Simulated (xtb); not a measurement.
# GFN1-xTB run of C3H8Ge (SMILES [H][Ge]([H])([CH3])[CH]=C)

Aim: the vertical singlet–triplet gap of C3H8Ge at GFN1-xTB, from 2 runs. 

The calculation is run with xtb 6.7.1.

7 further runs of the same task are left out: 7 set aside as unsound or not needed.

**1. Starting point**

C3H8Ge: 12 atoms, total charge 0, spin state singlet. SMILES: `[H][Ge]([H])([CH3])[CH]=C`. The shape comes from GFN2-xTB, which is rough for such elements, and wasn't checked as a minimum. This is one conformer, not always the lowest.

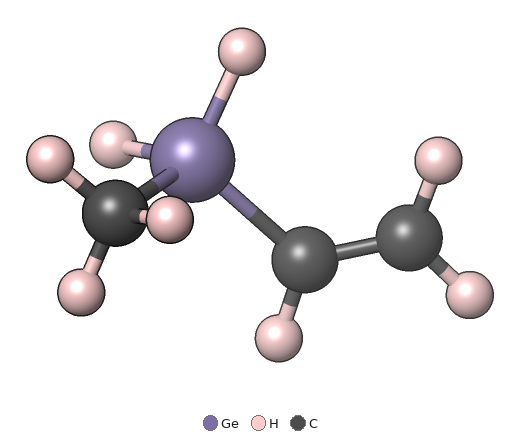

The structure, seen from a chosen angle (germanium purple, hydrogen pink, carbon dark grey).

**2. Energy and gradient at GFN1-xTB**

input.xyz reads:

```xyz
12

Ge     0.783970     0.312530     0.316790
H      0.716860     0.308600     1.819380
H      2.241820     0.242140    -0.056630
C      0.011580     1.974210    -0.405790
H      0.564870     2.842340    -0.059290
H     -1.023620     2.081780    -0.092250
H      0.036110     1.967940    -1.492770
C     -0.136030    -1.265480    -0.369480
C     -0.842490    -2.100600     0.373590
H     -0.061150    -1.447270    -1.435810
H     -0.942630    -1.953970     1.438180
H     -1.349300    -2.962220    -0.035930
```

On the command line:

```console
xtb input.xyz --gfn1 --json -c 0 --grad | tee input.out
```

Output, shortened:

```text
* xtb version 6.7.1
[...]
[WARNING] Please study the warnings concerning your input carefully
-1- prog_main_parseArguments: The use of '--gfn1' is discouraged, please use '--gfn 1' next time
########################################################################
[...]
          :  # basis functions                  38          :
[...]
          :  # electrons                        24          :
[...]
          :  Hamiltonian                  GFN1-xTB          :
[...]
          :  net charge                          0          :
          :  unpaired electrons                  0          :
[...]
   *** convergence criteria satisfied after 12 iterations ***
[...]
         ::                     SUMMARY                     ::
         :::::::::::::::::::::::::::::::::::::::::::::::::::::
         :: total energy             -12.272404985918 Eh    ::
         :: gradient norm              0.021070141556 Eh/a0 ::
         :: HOMO-LUMO gap              4.909598185170 eV    ::
         ::.................................................::
         :: SCC energy               -12.452723387640 Eh    ::
         :: -> electrostatic           0.014949329105 Eh    ::
         :: repulsion energy           0.183959581299 Eh    ::
         :: dispersion energy         -0.003641179578 Eh    ::
         :: halogen bond corr.         0.000000000000 Eh    ::
         :: add. restraining           0.000000000000 Eh    ::
         :: total charge              -0.000000000000 e     ::
         :::::::::::::::::::::::::::::::::::::::::::::::::::::
[...]
        12        2.0000           -0.4431375             -12.0584 (HOMO)
        13                         -0.2627131              -7.1488 (LUMO)
[...]
     #   Z sym  total        # sym  WBO       # sym  WBO       # sym  WBO
 ---------------------------------------------------------------------------
     1  32 Ge   4.146 --     4 C    1.030     8 C    1.006     2 H    0.913
                             3 H    0.911     9 C    0.103
     2   1 H    0.996 --     1 Ge   0.913
     3   1 H    0.997 --     1 Ge   0.911
     4   6 C    3.979 --     1 Ge   1.030     5 H    0.951     6 H    0.947
                             7 H    0.945
     5   1 H    0.998 --     4 C    0.951
     6   1 H    0.999 --     4 C    0.947
     7   1 H    0.998 --     4 C    0.945
     8   6 C    3.969 --     9 C    1.921     1 Ge   1.006    10 H    0.951
     9   6 C    3.995 --     8 C    1.921    12 H    0.973    11 H    0.970
                             1 Ge   0.103
    10   1 H    1.003 --     8 C    0.951
[...]
          | TOTAL ENERGY              -12.272404985918 Eh   |
          | GRADIENT NORM               0.021070141556 Eh/α |
          | HOMO-LUMO GAP               4.909598185170 eV   |
           -------------------------------------------------
[...]
```

Standard error:

```text
normal termination of xtb
```

It took 0.097 s on 1 thread of Intel Xeon Platinum 8175M at 2.50GHz (Skylake/Cascade Lake), shared host.

**3. The triplet at the same level**

.CHRG reads:

```
0
```

.UHF reads:

```
2
```

in.coord reads:

```
$coord angs
     0.7839700     0.3125300     0.3167900  Ge
     0.7168600     0.3086000     1.8193800  H
     2.2418200     0.2421400    -0.0566300  H
     0.0115800     1.9742100    -0.4057900  C
     0.5648700     2.8423400    -0.0592900  H
    -1.0236200     2.0817800    -0.0922500  H
     0.0361100     1.9679400    -1.4927700  H
    -0.1360300    -1.2654800    -0.3694800  C
    -0.8424900    -2.1006000     0.3735900  C
    -0.0611500    -1.4472700    -1.4358100  H
    -0.9426300    -1.9539700     1.4381800  H
    -1.3493000    -2.9622200    -0.0359300  H
$end
```

On the command line:

```console
xtb --grad --gfn 1 -- in.coord | tee xtb.out
```

Output, shortened:

```text
* xtb version 6.7.1
[...]
          :  # basis functions                  38          :
[...]
          :  # electrons                        24          :
[...]
          :  Hamiltonian                  GFN1-xTB          :
[...]
          :  net charge                          0          :
          :  unpaired electrons                  2          :
[...]
   *** convergence criteria satisfied after 15 iterations ***
[...]
         ::                     SUMMARY                     ::
         :::::::::::::::::::::::::::::::::::::::::::::::::::::
         :: total energy             -12.083687619154 Eh    ::
         :: gradient norm              0.203179915108 Eh/a0 ::
         :: HOMO-LUMO gap              1.105401464334 eV    ::
         ::.................................................::
         :: SCC energy               -12.264006020876 Eh    ::
         :: -> electrostatic           0.013480501554 Eh    ::
         :: repulsion energy           0.183959581299 Eh    ::
         :: dispersion energy         -0.003641179578 Eh    ::
         :: halogen bond corr.         0.000000000000 Eh    ::
         :: add. restraining           0.000000000000 Eh    ::
         :: total charge              -0.000000000001 e     ::
         :::::::::::::::::::::::::::::::::::::::::::::::::::::
[...]
        13        1.0000           -0.2390573              -6.5051 (HOMO)
        14                         -0.1984345              -5.3997 (LUMO)
[...]
          | TOTAL ENERGY              -12.083687619154 Eh   |
          | GRADIENT NORM               0.203179915108 Eh/α |
          | HOMO-LUMO GAP               1.105401464334 eV   |
           -------------------------------------------------
[...]
```

Standard error:

```text
normal termination of xtb
```

Wall time 0.085 s (1 thread of Intel Xeon Platinum 8175M at 2.50GHz (Skylake/Cascade Lake), shared host).

**4. Results**

At GFN1-xTB:

```
                                        quantity         value
                           singlet: total energy  -12.27240 Eh
                          singlet: dipole moment        1.19 D
                            singlet: HOMO energy     -12.06 eV
                            singlet: LUMO energy      -7.15 eV
                          singlet: HOMO–LUMO gap       4.91 eV
                      singlet: dispersion energy  -9.56 kJ/mol
               singlet: largest force on an atom    0.691 eV/Å
                           triplet: total energy  -12.08369 Eh
                          triplet: dipole moment        2.27 D
            triplet: HOMO energy (partly filled)      -6.51 eV
                            triplet: LUMO energy      -5.40 eV
                      triplet: dispersion energy  -9.56 kJ/mol
               triplet: largest force on an atom    7.337 eV/Å
vertical energy of the triplet above the singlet      5.135 eV
```

In words: The method runs without spin polarisation, so open shells lack the exchange term that lowers high spin: such gaps come out too high and can have the wrong sign. The largest force (singlet) is 0.69 eV/Å: the shape isn't a stationary point for this species at this level. At this shape the triplet lies 5.14 eV (495 kJ/mol) above the singlet.
